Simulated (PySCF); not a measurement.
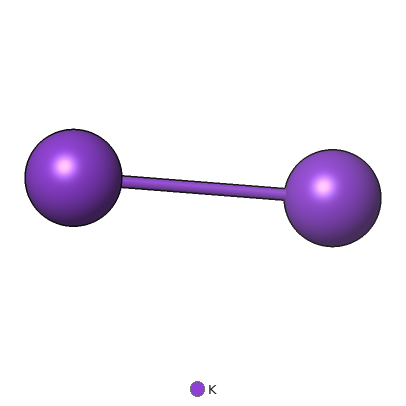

The computed structure is the end point of a PBE0-D3(BJ)/def2-TZVP optimisation. No frequency run is at hand to confirm it as a minimum. Properties computed with WP04/pcSseg-2 in chloroform (IEF-PCM) (PySCF 2.14.0).

What does the calculation give?

The species is K₂ (`[K][K]`).
- HOMO energy (Kohn–Sham orbital): −3.58 eV
- LUMO energy (Kohn–Sham orbital): −2.10 eV
- HOMO–LUMO gap: 1.48 eV

Timing: the WP04/pcSseg-2 NMR shielding run behind this (2 atoms in its input) needed 3.2 s (wall time) on one thread of Arm Neoverse N1, with a peak memory of 0.38 GiB. The host was shared, so the time is rough.
